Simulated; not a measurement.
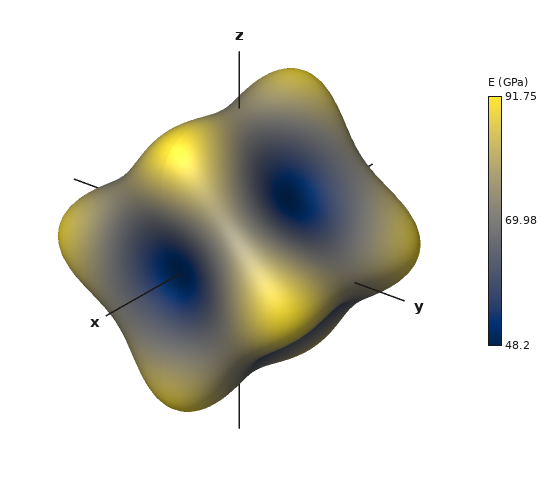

The figure shows the Young's modulus as a surface whose radius and colour give its value in each direction for CaBe, space group Pm-3m (No. 221) (cell built by us, not taken from a database).

The given structure:
```xyz
2
Lattice="3.4850 0.0000 0.0000 0.0000 2.4643 2.4643 0.0000 -2.4643 2.4643" Properties=species:S:1:pos:R:3 pbc="T T T"
Ca    1.7425    0.0000    3.6965
Be    0.0000    0.0000    1.2322
```

How it was computed, with an electronic-structure code: elastic stress-strain coefficients at zero temperature from small strains of the given cell, Voigt order xx yy zz yz xz xy, Cartesian axes of the cell vectors; plane waves with PAW datasets, Γ-centred k mesh. Level: PBEsol, no spin polarisation.

wave cutoff 420 eV; k mesh 12×12×12; occupations Fermi–Dirac; smearing width 0.15 eV; ions relaxed; strain amplitude 0.005.

Question: How anisotropic is Young's modulus?

Answer: Over all directions E runs from 48 to 92 GPa, a ratio of 1.90.

Question: What is E along the Cartesian axes and along their diagonal?

Answer: E is 48 GPa along x, 75 GPa along y and 75 GPa along z, and 71 GPa along the body diagonal x + y + z.

Note: metal sensitive to the k mesh.

The computed values:

Stiffness matrix C (GPa), Voigt order:
```tsv
	xx	yy	zz	yz	xz	xy
xx	64.1	26.9	26.9	0.0	0.0	0.0
yy	26.9	86.8	4.2	0.0	0.0	0.0
zz	26.9	4.2	86.8	0.0	0.0	0.0
yz	0.0	0.0	0.0	18.6	0.0	0.0
xz	0.0	0.0	0.0	0.0	41.3	0.0
xy	0.0	0.0	0.0	0.0	0.0	41.3
```

Cost: the PBEsol elastic-constant run behind this (2 atoms in its input) took 2.2 min on one thread (processor not recorded). The program was a development build.
